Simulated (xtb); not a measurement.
**GaBSiH6O (SMILES B[O][GaH][SiH3]) at GFN0-xTB**

What is the energy change on altering one bond length of GaBSiH6O at GFN0-xTB? 

Program for the calculation: xtb 6.7.1.

18 further runs of the same task are left out: 18 set aside as unsound or not needed.

## Step 1: The molecule

GaBSiH6O: 10 atoms, total charge 0, spin state singlet. As SMILES, `B[O][GaH][SiH3]`. Geometry: a GFN2-xTB relaxation, a rough one for these elements and not checked as a minimum. This is one conformer, not always the lowest.

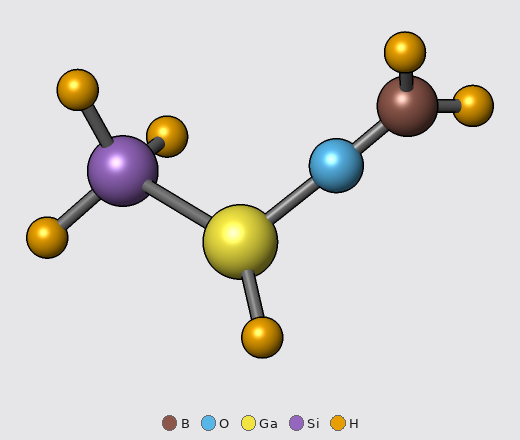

The structure, seen from a chosen angle (boron brown, oxygen blue, gallium yellow, silicon purple, hydrogen amber).

## Step 2: Energy and forces at GFN0-xTB

File coord:

```
$coord
     -1.639224029545      3.104328693968     -3.119087455001  b
     -0.496922381732      1.034228210746     -2.276949904823  o
      1.004446127022     -1.674694188905     -1.072778623689  ga
      0.881235983697     -1.812020586381      3.472069397820  si
     -0.469634736492      4.985928996258     -3.398653537878  h
     -3.827829238042      3.069217582572     -3.558581059805  h
      2.023632117817     -3.235343406188     -3.468630096273  h
      1.868958034516     -4.202902079258      4.501233142552  h
     -1.745010898002     -1.527201064878      4.363358724500  h
      2.400367918022      0.258457842065      4.558019412597  h
$end
```

Launch:

```sh
$ xtb --gfn0 --grad -- coord > coord.out 2> xtb.err
```

Output:

```text
* xtb version 6.7.1
[...]
[WARNING] Please study the warnings concerning your input carefully
-1- prog_main_parseArguments: The use of '--gfn0' is discouraged, please use '--gfn 0' next time
########################################################################
[...]
          :  # basis functions                  40          :
[...]
          :  # electrons                        22          :
[...]
 Zeroth order Hamiltonian       ...        0 min,  0.000 sec ( 12.861%)
[...]
         ::                     SUMMARY                     ::
         :::::::::::::::::::::::::::::::::::::::::::::::::::::
         :: total energy             -11.030277060055 Eh    ::
         :: gradient norm              0.047343344037 Eh/a0 ::
         :: HOMO-LUMO gap              3.558701137076 eV    ::
         ::.................................................::
         :: H0 energy                -11.033451130541 Eh    ::
         :: repulsion energy           0.084548389245 Eh    ::
         :: electrostat energy        -0.071760588225 Eh    ::
         :: -> Gsolv                   0.000000000000 Eh    ::
         ::    -> Gsasa                0.000000000000 Eh    ::
         ::    -> Gshift               0.000000000000 Eh    ::
         :: dispersion energy         -0.002127946450 Eh    ::
         :: short-range corr.         -0.007485784084 Eh    ::
         :: add. restraining           0.000000000000 Eh    ::
         :: total charge               0.000000000000 e     ::
         :::::::::::::::::::::::::::::::::::::::::::::::::::::
[...]
        11        2.0000           -0.3790667             -10.3149 (HOMO)
        12                         -0.2482869              -6.7562 (LUMO)
[...]
     #   Z          covCN         q      C6AA      α(0)
     1   5 b        2.666    -0.030    37.753    10.063
     2   8 o        1.545    -0.459    21.960     6.334
     3  31 ga       2.579     0.434   242.460    34.099
     4  14 si       3.673     0.384   141.564    22.004
     5   1 h        0.935     0.059     2.207     2.323
     6   1 h        0.935     0.059     2.205     2.322
     7   1 h        0.886    -0.066     4.516     3.326
     8   1 h        0.915    -0.137     7.045     4.152
     9   1 h        0.915    -0.121     6.368     3.947
    10   1 h        0.915    -0.124     6.474     3.980
[...]
          | TOTAL ENERGY              -11.030277060055 Eh   |
          | GRADIENT NORM               0.047343344037 Eh/α |
          | HOMO-LUMO GAP               3.558701137076 eV   |
           -------------------------------------------------
[...]
```

Standard error:

```text
normal termination of xtb
```

It took 0.039 s on 1 thread of AMD EPYC 9R14 (Zen 4), shared host.

## Step 3: The distorted shape

File start.xyz:

```xyz
10
BGaH6OSi
B     -1.04878     1.97137    -1.78424
O     -0.26296     0.54729    -1.20491
Ga     0.53153    -0.88621    -0.56769
Si     0.46633    -0.95888     1.83734
H     -0.42986     2.96707    -1.93218
H     -2.20694     1.95279    -2.01681
H      1.07086    -1.71207    -1.83552
H      0.98901    -2.22408     2.38195
H     -0.92342    -0.80816     2.30899
H      1.27022     0.13677     2.41200
```

Launch:

```sh
$ xtb start.xyz --grad -c 0 --gfn0 --json --parallel 1 | tee xtb.out
```

Output:

```text
* xtb version 6.7.1
[...]
[WARNING] Please study the warnings concerning your input carefully
-1- prog_main_parseArguments: The use of '--gfn0' is discouraged, please use '--gfn 0' next time
########################################################################
[...]
          :  # basis functions                  40          :
[...]
          :  # electrons                        22          :
[...]
 Zeroth order Hamiltonian       ...        0 min,  0.000 sec ( 12.284%)
[...]
         ::                     SUMMARY                     ::
         :::::::::::::::::::::::::::::::::::::::::::::::::::::
         :: total energy             -10.977083563952 Eh    ::
         :: gradient norm              0.082991998198 Eh/a0 ::
         :: HOMO-LUMO gap              3.353904864177 eV    ::
         ::.................................................::
         :: H0 energy                -10.963234455557 Eh    ::
         :: repulsion energy           0.065802959216 Eh    ::
         :: electrostat energy        -0.075942085982 Eh    ::
         :: -> Gsolv                   0.000000000000 Eh    ::
         ::    -> Gsasa                0.000000000000 Eh    ::
         ::    -> Gshift               0.000000000000 Eh    ::
         :: dispersion energy         -0.002076461985 Eh    ::
         :: short-range corr.         -0.001633519645 Eh    ::
         :: add. restraining           0.000000000000 Eh    ::
         :: total charge              -0.000000000000 e     ::
         :::::::::::::::::::::::::::::::::::::::::::::::::::::
[...]
        11        2.0000           -0.3788543             -10.3092 (HOMO)
        12                         -0.2556006              -6.9552 (LUMO)
[...]
     #   Z          covCN         q      C6AA      α(0)
     1   5 B        2.491    -0.032    39.908    10.667
     2   8 O        1.378    -0.474    22.584     6.405
     3  31 Ga       2.571     0.451   241.975    34.065
     4  14 Si       3.673     0.384   141.540    22.002
     5   1 H        0.935     0.053     2.282     2.362
     6   1 H        0.935     0.053     2.280     2.361
     7   1 H        0.886    -0.062     4.417     3.290
     8   1 H        0.915    -0.135     6.959     4.126
     9   1 H        0.915    -0.118     6.230     3.904
    10   1 H        0.915    -0.121     6.344     3.939
[...]
          | TOTAL ENERGY              -10.977083563952 Eh   |
          | GRADIENT NORM               0.082991998198 Eh/α |
          | HOMO-LUMO GAP               3.353904864177 eV   |
           -------------------------------------------------
[...]
```

Standard error:

```text
normal termination of xtb
```

Run time: 0.039 s. Hardware: 1 thread of AMD EPYC 9R14 (Zen 4), shared host.

## Step 4: Results

At GFN0-xTB:

```
                                                         quantity         value
                                        first shape: total energy  -11.03028 Eh
                                       first shape: dipole moment        3.64 D
                                         first shape: HOMO energy     -10.31 eV
                                         first shape: LUMO energy      -6.76 eV
                                       first shape: HOMO–LUMO gap       3.56 eV
                                   first shape: dispersion energy  -5.59 kJ/mol
                            first shape: largest force on an atom    1.419 eV/Å
                      first shape: mean polarisability (D4 model)    92.5 bohr³
                                    distorted shape: total energy  -10.97708 Eh
                                   distorted shape: dipole moment        1.55 D
                                     distorted shape: HOMO energy     -10.31 eV
                                     distorted shape: LUMO energy      -6.96 eV
                                   distorted shape: HOMO–LUMO gap       3.35 eV
                               distorted shape: dispersion energy  -5.45 kJ/mol
                        distorted shape: largest force on an atom    3.342 eV/Å
                  distorted shape: mean polarisability (D4 model)    93.1 bohr³
energy change with the B1–O2 bond stretched from 1.328 to 1.727 Å      1.447 eV
```

With the B1–O2 bond stretched from 1.328 to 1.727 Å the energy rises by 1.45 eV (140 kJ/mol). The first shape isn't relaxed at this level, so the change isn't measured from a minimum. The largest force (first shape) is 1.42 eV/Å: the shape isn't a stationary point for this species at this level.
